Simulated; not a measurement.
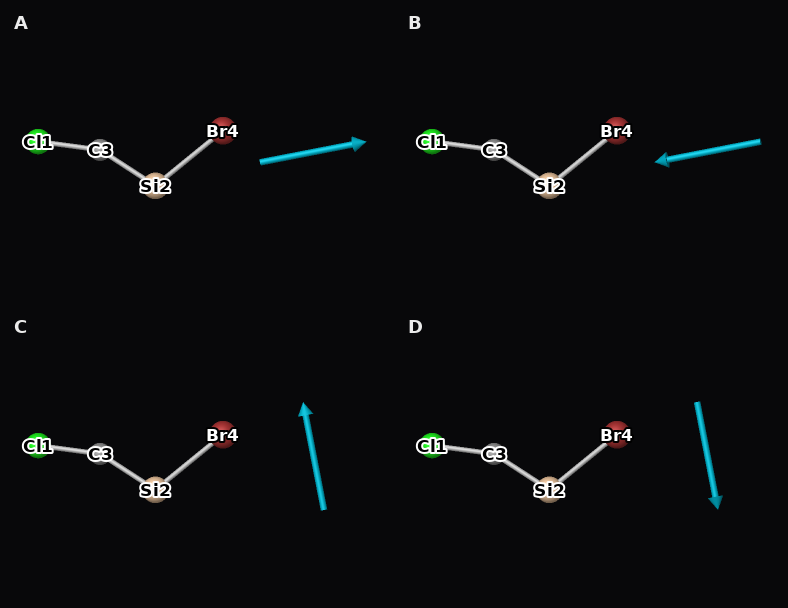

The same molecule four times, each with an arrow. The geometry was computed by an optimisation with PBE0-D4/def2-TZVP. No frequency run is at hand to confirm it as a minimum. Method: RKS PBE0-D4/def2-TZVP.

Which arrow points along the dipole moment, from the negative to the positive end?

B. The dipole moment is 1.43 D; it points from the side of Br4 to the side of Cl1 (the outermost atoms at the two ends).

Run time: the PBE0-D4/def2-TZVP run behind this (4 atoms in its input) took 42 s on 2 threads of Arm Neoverse V1. The host was shared, so the time is rough. The program was a development build.
